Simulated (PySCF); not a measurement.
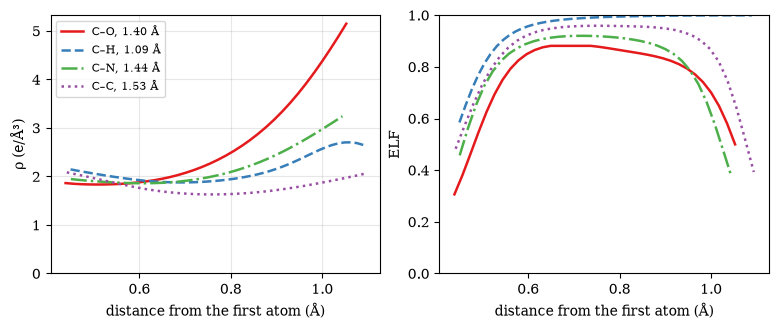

Figure. C5H11NO (SMILES CN1CCOCC1). Electron density and electron localisation function along straight lines between neighbouring atoms. The curves leave out the atomic cores.

Geometry: GFN2-xTB; a saddle point, not a minimum.

Computed with PySCF 2.14.0, PBE/pcSseg-1, SCF density, gas phase, non-relativistic.

Input

```
{"job": {"kind": "nmr", "xc": "PBE", "basis": "pcSseg-1", "pop": false}, "charge": 0, "multiplicity": 1}
C      2.092338     0.287289    -0.104220
N      0.778058    -0.027454     0.392563
C      0.231882    -1.262984    -0.147572
C     -1.280576    -1.235743    -0.404361
O     -1.961756    -0.398430     0.492357
C     -1.552245     0.927356     0.284699
C     -0.062579     1.143751     0.588845
H      2.726914    -0.593309    -0.011217
H      2.520504     1.082697     0.504839
H      2.095076     0.612638    -1.158832
H      0.730482    -1.525308    -1.090972
H      0.454139    -2.056811     0.579652
H     -1.700170    -2.235471    -0.279742
H     -1.480713    -0.894887    -1.434769
H     -1.764420     1.206204    -0.761932
H     -2.163288     1.548906     0.941370
H      0.290011     1.979568    -0.031938
H      0.046344     1.441988     1.641232
```

Launched as:

```sh
OMP_NUM_THREADS=1 python ens_run.py task.json out
```

Q: What kind of bonding do the profiles show?

A: C–O (1.40 Å): ρ is about 2.1 e/Å³ halfway, with its minimum of 1.8 e/Å³ about 0.5 Å from C; the ELF peaks at about 0.90 between the atoms: a polar covalent bond.
C–H (1.09 Å): ρ at the midpoint is about 2 e/Å³; the ELF climbs to about 1 towards the hydrogen, as it does in any bond to H; a covalent bond by its length.
C–N (1.44 Å): ρ at the midpoint is about 1.9 e/Å³; the ELF peaks at about 0.90 between the atoms: localised, covalent bonding.
C–C (1.53 Å): ρ is about 1.6 e/Å³ halfway; the ELF peaks at about 0.95 between the atoms (a covalent bond).

Time and hardware: the PBE/pcSseg-1 NMR shielding run behind this (18 atoms in its input) took 87 s of wall time on one thread of Intel Xeon Platinum 8259CL, with a peak memory of 0.61 GiB. The host was shared with other jobs.
